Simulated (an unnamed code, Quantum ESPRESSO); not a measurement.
# Tuning the work function of Fe(100), part 6 of 9

Aim: how a monolayer of each of several elements shifts the work function of Fe(100).

Quantum ESPRESSO 7.5; plane-wave DFT, PBE, GBRV ultrasoft pseudopotentials; geometry by the unnamed code with PAW datasets.

So far. Step 7 (Projections on atomic orbitals, O overlayer): The atomic orbitals miss 0.4 % of the occupied states; for empty states the projections can miss much more. Step 8 (Relaxation with the unnamed code, S overlayer): The relaxation lowers the energy by 24 meV an atom. Held were the atoms numbered 1, 2 and 3; the forces quoted are those on the free ones.

## 9. Ground state, S overlayer

Level of this step: plane-wave DFT, PBE, GBRV ultrasoft pseudopotentials (Quantum ESPRESSO 7.5).

S.esm.in reads:

```
&control
  prefix = 'S.esm'
  outdir = './out'
  pseudo_dir = './pseudo'
  calculation = 'scf'
  tprnfor = .true.
/
&system
  ibrav = 0
  nat = 6
  ntyp = 2
  ecutwfc = 40
  ecutrho = 200
  occupations = 'smearing'
  smearing = 'mv'
  degauss = 0.02
  assume_isolated = 'esm'
  esm_bc = 'bc1'
  nspin = 2
  starting_magnetization(1) = 0.42
/
&electrons
  conv_thr = 1e-07
  mixing_beta = 0.4
  electron_maxstep = 120
  mixing_mode = 'local-TF'
/
ATOMIC_SPECIES
  Fe  55.8450  fe_pbe_v1.5.uspp.F.UPF
  S   32.0600  s_pbe_v1.4.uspp.F.UPF
CELL_PARAMETERS angstrom
  2.87000000000000 0.00000000000000 0.00000000000000
  0.00000000000000 2.87000000000000 0.00000000000000
  0.00000000000000 0.00000000000000 24.74000000000000
ATOMIC_POSITIONS crystal
  Fe  0.000000000000 0.000000000000 -0.137511407742
  Fe  0.500000000000 0.500000000000 -0.079508174142
  Fe  0.000000000000 0.000000000000 -0.021504940442
  Fe  0.500000000000 0.500000000000 0.034805835573
  Fe  -0.000000000000 0.000000000000 0.096082477293
  S   0.500000000000 0.500000000000 0.137511407742
K_POINTS automatic
  8 8 1 0 0 0
```

Launch:

```
$ OMP_NUM_THREADS=1 mpirun -n 4 pw.x -nk 4 -in S.esm.in > S.esm.out
```

The log of the run:

```text
[banner, memory and clock lines left out]
Program PWSCF v.7.5 starts

          URL

     Message from routine setup:
     using ibrav=0 with symmetry is DISCOURAGED, use correct ibrav instead

     G-vector sticks info

     bravais-lattice index     =            0
     lattice parameter (alat)  =       5.4235  a.u.
     unit-cell volume          =    1375.1817 (a.u.)^3
     number of atoms/cell      =            6
     number of atomic types    =            2
     number of electrons       =        86.00
     number of Kohn-Sham states=           52
     kinetic-energy cutoff     =      40.0000  Ry
     charge density cutoff     =     200.0000  Ry
     scf convergence threshold =      1.0E-07
     mixing beta               =       0.4000
     number of iterations used =            8  local-TF  mixing
     Exchange-correlation=  SLA  PW   PBX  PBC
                           (   1   4   3   4   0   0   0)

     Effective Screening Medium Method
     Boundary Conditions: Vacuum-Slab-Vacuum
     total charge in unit cell        =   0.0000
     grid points for fit at edges     =        4

     celldm(1)=   5.423514  celldm(2)=   0.000000  celldm(3)=   0.000000
     celldm(4)=   0.000000  celldm(5)=   0.000000  celldm(6)=   0.000000

     crystal axes: (cart. coord. in units of alat)
               a(1) = (   1.000000   0.000000   0.000000 )
               a(2) = (   0.000000   1.000000   0.000000 )
               a(3) = (   0.000000   0.000000   8.620209 )

     reciprocal axes: (cart. coord. in units 2 pi/alat)
               b(1) = (  1.000000  0.000000  0.000000 )
               b(2) = (  0.000000  1.000000  0.000000 )
               b(3) = (  0.000000  0.000000  0.116006 )

     PseudoPot. # 1 for Fe read from file:
     ./pseudo/fe_pbe_v1.5.uspp.F.UPF
     Pseudo is Ultrasoft + core correction, Zval = 16.0
     Generated by new atomic code, or converted to UPF format
     Using radial grid of  861 points,  6 beta functions with:
                l(1) =   0
                l(2) =   0
                l(3) =   1
                l(4) =   1
                l(5) =   2
                l(6) =   2
     Q(r) pseudized with  8 coefficients,  rinner =    1.000   1.000   1.000
                                                       1.000   1.000

     PseudoPot. # 2 for S  read from file:
     ./pseudo/s_pbe_v1.4.uspp.F.UPF
     Pseudo is Ultrasoft + core correction, Zval =  6.0
     Generated by new atomic code, or converted to UPF format
     Using radial grid of  907 points,  6 beta functions with:
                l(1) =   0
                l(2) =   0
                l(3) =   1
                l(4) =   1
                l(5) =   2
                l(6) =   2
     Q(r) pseudized with  8 coefficients,  rinner =    1.300   1.300   1.300
                                                       1.300   1.300

     atomic species   valence    mass     pseudopotential
     Fe               16.00    55.84500     Fe( 1.00)
     S                 6.00    32.06000     S ( 1.00)

     Starting magnetic structure
     atomic species   magnetization
     Fe              0.420
     S               0.000

      8 Sym. Ops. (no inversion) found

   Cartesian axes

     site n.     atom                  positions (alat units)
         1        Fe     tau(   1) = (   0.0000000   0.0000000  -1.1853771  )
         2        Fe     tau(   2) = (   0.5000000   0.5000000  -0.6853771  )
         3        Fe     tau(   3) = (   0.0000000   0.0000000  -0.1853771  )
         4        Fe     tau(   4) = (   0.5000000   0.5000000   0.3000336  )
         5        Fe     tau(   5) = (   0.0000000   0.0000000   0.8282510  )
         6        S      tau(   6) = (   0.5000000   0.5000000   1.1853771  )

     number of k points=    15  Marzari-Vanderbilt smearing, width (Ry)=  0.0200
                       cart. coord. in units 2pi/alat
        k(    1) = (   0.0000000   0.0000000   0.0000000), wk =   0.0156250
        k(    2) = (   0.0000000   0.1250000   0.0000000), wk =   0.0625000
        k(    3) = (   0.0000000   0.2500000   0.0000000), wk =   0.0625000
        k(    4) = (   0.0000000   0.3750000   0.0000000), wk =   0.0625000
        k(    5) = (   0.0000000  -0.5000000   0.0000000), wk =   0.0312500
        k(    6) = (   0.1250000   0.1250000   0.0000000), wk =   0.0625000
        k(    7) = (   0.1250000   0.2500000   0.0000000), wk =   0.1250000
        k(    8) = (   0.1250000   0.3750000   0.0000000), wk =   0.1250000
        k(    9) = (   0.1250000  -0.5000000   0.0000000), wk =   0.0625000
        k(   10) = (   0.2500000   0.2500000   0.0000000), wk =   0.0625000
        k(   11) = (   0.2500000   0.3750000   0.0000000), wk =   0.1250000
        k(   12) = (   0.2500000  -0.5000000   0.0000000), wk =   0.0625000
        k(   13) = (   0.3750000   0.3750000   0.0000000), wk =   0.0625000
        k(   14) = (   0.3750000  -0.5000000   0.0000000), wk =   0.0625000
        k(   15) = (  -0.5000000  -0.5000000   0.0000000), wk =   0.0156250

     Dense  grid:    65675 G-vectors     FFT dimensions: (  25,  25, 216)

     Smooth grid:    46969 G-vectors     FFT dimensions: (  24,  24, 192)

     Check: negative core charge=   -0.000028
     Generating pointlists ...
     new r_m :   0.3268 (alat units)  1.7723 (a.u.) for type    1
     new r_m :   0.3268 (alat units)  1.7723 (a.u.) for type    2

     Initial potential from superposition of free atoms

     starting charge      80.9999, renormalised to      86.0000

     negative rho (up, down):  3.536E-04 1.420E-04
     Starting wfcs are   69 randomized atomic wfcs

     Self-consistent Calculation

     iteration #  1     ecut=    40.00 Ry     beta= 0.40
     Davidson diagonalization with overlap
     c_bands:  3 eigenvalues not converged
     c_bands:  5 eigenvalues not converged
     c_bands:  4 eigenvalues not converged
     c_bands:  4 eigenvalues not converged
     ethr =  1.00E-02,  avg # of iterations = 15.3

     negative rho (up, down):  1.256E-01 3.584E-02

     total energy              =   -1261.95304199 Ry
     estimated scf accuracy    <     650.58324654 Ry

     total magnetization       =     4.05 Bohr mag/cell
     absolute magnetization    =     6.87 Bohr mag/cell

     iteration #  2     ecut=    40.00 Ry     beta= 0.40
     Davidson diagonalization with overlap
     ethr =  1.00E-02,  avg # of iterations = 14.9

     negative rho (up, down):  5.940E-02 2.862E-02

     total energy              =   -1272.61055183 Ry
     estimated scf accuracy    <      50.07770088 Ry

[...]
-90.4671 -89.6167 -89.5381 -89.3444 -89.3386 -56.7579 -56.6737 -56.4028
   -55.8453 -55.7951 -55.7531 -55.7310 -55.6898 -55.6208 -55.5385 -55.5277
   -55.4427 -55.4408 -55.3674 -55.3558 -18.3889 -12.2972  -9.2061  -8.1219
    -7.9625  -7.5254  -7.2343  -7.1241  -6.4227  -5.6913  -5.4318  -5.3437
    -5.3153  -5.0406  -4.8931  -4.7479  -4.3523  -4.2934  -3.9479  -3.8660
    -3.7788  -3.2175  -2.9855  -2.9763  -2.9274  -2.8097  -2.4898  -2.2258
    -1.8988  -1.8239  -1.7985  -1.3335

          k = 0.1250 0.1250 0.0000 (  5909 PWs)   bands (ev):

   -90.4714 -89.6230 -89.5454 -89.3682 -89.3145 -56.6933 -56.6928 -56.4040
   -55.8259 -55.7406 -55.7305 -55.7239 -55.6645 -55.6633 -55.5249 -55.4967
   -55.4924 -55.3768 -55.3678 -55.3567 -19.8193 -11.5475 -10.4953  -9.0185
    -8.1695  -7.7635  -7.0226  -6.7871  -6.6784  -6.2734  -5.5784  -5.2801
    -4.8589  -4.8232  -4.7347  -4.3160  -4.2251  -4.1911  -4.0688  -3.7278
    -3.6047  -3.3927  -3.3568  -3.1132  -2.8950  -2.8221  -2.7585  -2.5371
    -2.3392  -2.1831  -1.9898  -1.9326

          k = 0.1250 0.2500 0.0000 (  5907 PWs)   bands (ev):

   -90.4693 -89.6201 -89.5421 -89.3619 -89.3204 -56.7194 -56.6895 -56.4022
   -55.8307 -55.7546 -55.7443 -55.7191 -55.6928 -55.6530 -55.5292 -55.5141
   -55.4819 -55.3914 -55.3645 -55.3610 -19.2810 -10.8033  -9.8760  -9.6608
    -8.4046  -7.8108  -6.9271  -6.6320  -6.3780  -6.1488  -5.6105  -5.4408
    -5.1735  -5.0469  -5.0005  -4.7171  -4.3482  -4.2124  -4.0168  -3.7437
    -3.5324  -3.3643  -3.2052  -3.0330  -2.9635  -2.8030  -2.5444  -2.4078
    -2.3121  -2.1791  -2.0787  -1.4183

          k = 0.1250 0.3750 0.0000 (  5881 PWs)   bands (ev):

   -90.4672 -89.6171 -89.5387 -89.3525 -89.3293 -56.7455 -56.6860 -56.4006
   -55.8379 -55.7798 -55.7504 -55.7197 -55.7073 -55.6418 -55.5422 -55.5294
   -55.4609 -55.4082 -55.3712 -55.3601 -18.5982 -11.4214  -9.7048  -8.8780
    -7.9062  -7.6311  -6.9588  -6.7633  -6.3417  -5.8852  -5.6631  -5.4511
    -5.2926  -5.2341  -4.9837  -4.8810  -4.6742  -4.1030  -4.0880  -3.6547
    -3.5737  -3.4118  -3.0168  -2.9451  -2.8662  -2.6459  -2.4473  -2.3551
    -2.1685  -2.1491  -1.7996  -0.9560

          k = 0.1250-0.5000 0.0000 (  5844 PWs)   bands (ev):

   -90.4664 -89.6159 -89.5374 -89.3437 -89.3379 -56.7563 -56.6846 -56.4001
   -55.8414 -55.7900 -55.7531 -55.7289 -55.7039 -55.6368 -55.5480 -55.5355
   -55.4344 -55.4341 -55.3716 -55.3612 -18.2410 -12.1053  -9.2321  -7.9325
    -7.8345  -7.6892  -7.0739  -6.9456  -6.5188  -5.8234  -5.5439  -5.5154
    -5.4241  -5.2839  -5.1082  -4.7599  -4.5881  -4.0629  -3.9310  -3.8229
    -3.4380  -3.3147  -2.9400  -2.9220  -2.8381  -2.6352  -2.5310  -2.3915
    -1.9904  -1.7445  -1.6871  -1.2090

          k = 0.2500 0.2500 0.0000 (  5898 PWs)   bands (ev):

   -90.4674 -89.6176 -89.5394 -89.3563 -89.3242 -56.7163 -56.7153 -56.3985
   -55.8286 -55.7585 -55.7460 -55.7343 -55.6916 -55.6791 -55.5531 -55.5120
   -55.4763 -55.4011 -55.3676 -55.3621 -18.7838 -10.0922  -9.5479  -9.5120
    -9.1199  -7.7163  -6.5670  -6.4608  -6.1940  -6.1013  -5.8279  -5.7160
    -5.4998  -5.3718  -5.3454  -4.8791  -4.5869  -4.0716  -4.0220  -3.6683
    -3.4688  -3.2540  -3.1165  -2.8707  -2.7691  -2.5873  -2.5538  -2.5162
    -2.4199  -1.9856  -1.8529  -0.6427

          k = 0.2500 0.3750 0.0000 (  5865 PWs)   bands (ev):

   -90.4654 -89.6152 -89.5368 -89.3485 -89.3303 -56.7418 -56.7122 -56.3949
   -55.8300 -55.7772 -55.7485 -55.7355 -55.7155 -55.6734 -55.5663 -55.5288
   -55.4546 -55.4130 -55.3736 -55.3671 -18.1615 -10.9791  -9.6629  -8.8455
    -8.2237  -7.1670  -6.6625  -6.5301  -6.3707  -6.0378  -5.8887  -5.7461
    -5.5325  -5.4993  -5.3563  -5.3025  -4.5217  -4.0235  -3.7950  -3.4443
    -3.3304  -3.2075  -3.0980  -2.7179  -2.6694  -2.5898  -2.4609  -2.3446
    -2.1878  -2.0633  -1.1785   0.1069

          k = 0.2500-0.5000 0.0000 (  5826 PWs)   bands (ev):

   -90.4646 -89.6142 -89.5357 -89.3420 -89.3361 -56.7525 -56.7108 -56.3936
   -55.8317 -55.7854 -55.7483 -55.7378 -55.7260 -55.6703 -55.5589 -55.5457
   -55.4350 -55.4285 -55.3759 -55.3704 -17.8420 -11.6160  -9.6306  -8.1250
    -7.5762  -7.2647  -6.8397  -6.7351  -6.5120  -6.0510  -5.9182  -5.6821
    -5.5339  -5.4928  -5.4327  -5.1614  -4.5263  -3.9972  -3.4951  -3.4010
    -3.3637  -3.0226  -2.8190  -2.7317  -2.7038  -2.6113  -2.4074  -2.3622
    -2.1832  -1.5372  -1.3428  -0.3380

          k = 0.3750 0.3750 0.0000 (  5844 PWs)   bands (ev):

   -90.4635 -89.6132 -89.5348 -89.3434 -89.3324 -56.7384 -56.7380 -56.3893
   -55.8220 -55.7875 -55.7642 -55.7381 -55.7187 -55.6950 -55.5693 -55.5306
   -55.4583 -55.4300 -55.3765 -55.3673 -17.6258 -10.6365 -10.5223  -8.6292
    -7.7134  -6.9653  -6.6856  -6.4087  -6.3879  -6.1628  -5.8746  -5.7522
    -5.7011  -5.6098  -5.4641  -5.4526  -4.1595  -3.5490  -3.5326  -3.4699
    -3.0953  -3.0203  -2.7421  -2.5871  -2.5277  -2.4861  -2.3961  -2.3355
    -2.0127  -1.8023  -0.3568  -0.0331

          k = 0.3750-0.5000 0.0000 (  5842 PWs)   bands (ev):

   -90.4627 -89.6124 -89.5339 -89.3402 -89.3344 -56.7488 -56.7367 -56.3870
   -55.8187 -55.7937 -55.7740 -55.7354 -55.7277 -55.6973 -55.5514 -55.5443
   -55.4582 -55.4446 -55.3720 -55.3710 -17.3577 -11.0908 -10.4426  -8.3737
    -7.4994  -7.0925  -6.6706  -6.4616  -6.4496  -6.0438  -5.9169  -5.8316
    -5.7216  -5.6546  -5.3123  -5.2715  -4.0370  -3.4460  -3.4094  -3.0509
    -2.9925  -2.9798  -2.5267  -2.5050  -2.5045  -2.3477  -2.2996  -2.2488
    -2.0573  -1.4466  -1.0931  -0.1112

          k =-0.5000-0.5000 0.0000 (  5792 PWs)   bands (ev):

   -90.4620 -89.6117 -89.5332 -89.3395 -89.3336 -56.7474 -56.7474 -56.3843
   -55.8024 -55.7998 -55.7998 -55.7300 -55.7300 -55.7060 -55.5381 -55.5381
   -55.4776 -55.4587 -55.3694 -55.3694 -17.1189 -10.8652 -10.8652  -8.4666
    -7.5313  -7.0993  -6.6629  -6.4275  -6.4275  -5.9427  -5.8346  -5.8346
    -5.8224  -5.8224  -5.0382  -5.0382  -3.8508  -3.4574  -2.9995  -2.9048
    -2.6611  -2.6611  -2.4899  -2.4792  -2.4286  -2.4186  -2.2573  -2.2474
    -1.7585  -1.2103  -1.2103  -1.1170

     the Fermi energy is    -4.2676 ev

!    total energy              =   -1275.76692843 Ry
     estimated scf accuracy    <       0.00000006 Ry
     smearing contrib. (-TS)   =       0.00109595 Ry
     internal energy E=F+TS    =   -1275.76802438 Ry

     The total energy is F=E-TS. E is the sum of the following terms:
     one-electron contribution =   14748.84559141 Ry
     hartree contribution      =   -7392.61038179 Ry
     xc contribution           =    -154.64565788 Ry
     ewald contribution        =   -8477.35757613 Ry

     total magnetization       =    12.15 Bohr mag/cell
     absolute magnetization    =    12.87 Bohr mag/cell

     convergence has been achieved in  49 iterations

     negative rho (up, down):  7.961E-04 1.126E-03

     Forces acting on atoms (cartesian axes, Ry/au):

     atom    1 type  1   force =     0.00000000    0.00000000    0.01246061
     atom    2 type  1   force =     0.00000000    0.00000000   -0.01367522
     atom    3 type  1   force =     0.00000000    0.00000000   -0.00222805
     atom    4 type  1   force =     0.00000000    0.00000000    0.00405231
     atom    5 type  1   force =     0.00000000    0.00000000    0.00056851
     atom    6 type  2   force =     0.00000000    0.00000000   -0.00043038

     Total force =     0.019083     Total SCF correction =     0.002512
     SCF correction compared to forces is large: reduce conv_thr to get better values

     XML data file, charge density, pseudopotentials, collected wavefunctions

Note: The following floating-point exceptions are signalling: IEEE_DIVIDE_BY_ZERO IEEE_UNDERFLOW_FLAG
Note: The following floating-point exceptions are signalling: IEEE_DIVIDE_BY_ZERO IEEE_UNDERFLOW_FLAG
Note: The following floating-point exceptions are signalling: IEEE_DIVIDE_BY_ZERO IEEE_UNDERFLOW_FLAG
Note: The following floating-point exceptions are signalling: IEEE_DIVIDE_BY_ZERO IEEE_UNDERFLOW_FLAG
```

This step gave:

- free energy: -17357.6933 eV
- Fermi energy: -4.268 eV
- magnetization: 12.15 μB
- absolute magnetization: 12.87 μB
- site moments: 2.951, 2.502, 2.532, 2.548, 1.533, -0.0455 μB
- vacuum line at the lower end of the cell, over the Fermi level: 3.893 eV
- vacuum line at the upper end of the cell, over the Fermi level: 4.642 eV

The potential energy, planar mean oscillates, so the rows of the table below give means over windows of 1.37 Å about each position, cut where the curve ends. Its maxima inside the range that stand out by 2 % of the span (Å: eV): -2.6: -5.77, -1.3: -5.53, 0.1: -6.42, 1.6: -4.87, 2.9: -15.3. Its minima: -3.4: -16.8, -1.9: -16.9, -0.6: -16.8, 0.8: -16.8, 2.4: -18.9, 3.3: -17.2.

Electrostatic potential energy of an electron; zero at the Fermi level. Table of potential energy, planar mean by z; means over each step:

```csv
z (Å),"potential energy, planar mean (eV)"
-11.68,3.89
-10.31,3.89
-8.94,3.89
-7.57,3.89
-6.20,3.82
-4.83,2.26
-3.46,-10.9
-2.09,-11.5
-0.72,-11.4
0.65,-11.7
2.02,-11.9
3.39,-13.3
4.76,3.10
6.13,4.62
7.50,4.64
8.87,4.64
10.24,4.64
11.61,4.64
```

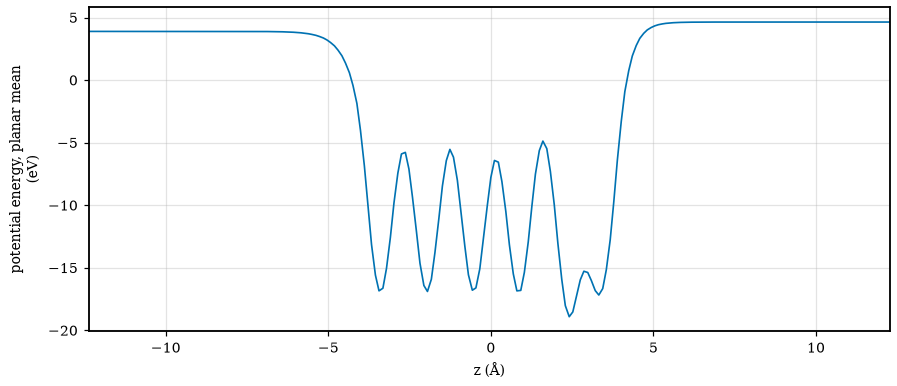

Potential energy, planar mean against z.

The covered face stands at 4.64 eV against 3.86 eV when clean.

Inside the slab this potential holds the local part of the pseudopotentials, which can be repulsive at the nuclei; only its value in the vacuum has a meaning of its own.

(Part 6 of 9 ends here.)

[Logs are printed without paths, hosts, clocks, repeated set-up lines and the standing remarks that a program may print on its own settings, such as how far it seeks lower states.]

[Hosts, paths, dates, database ids (printed as entryN), source tags and the programs' standing remarks are cut or masked in the printed files.]

[Maps of the electrostatic potential energy from the unnamed code leave out the sawtooth potential of an applied field or a dipole correction, so their vacuum need not be flat; planar profiles and work functions include it.]
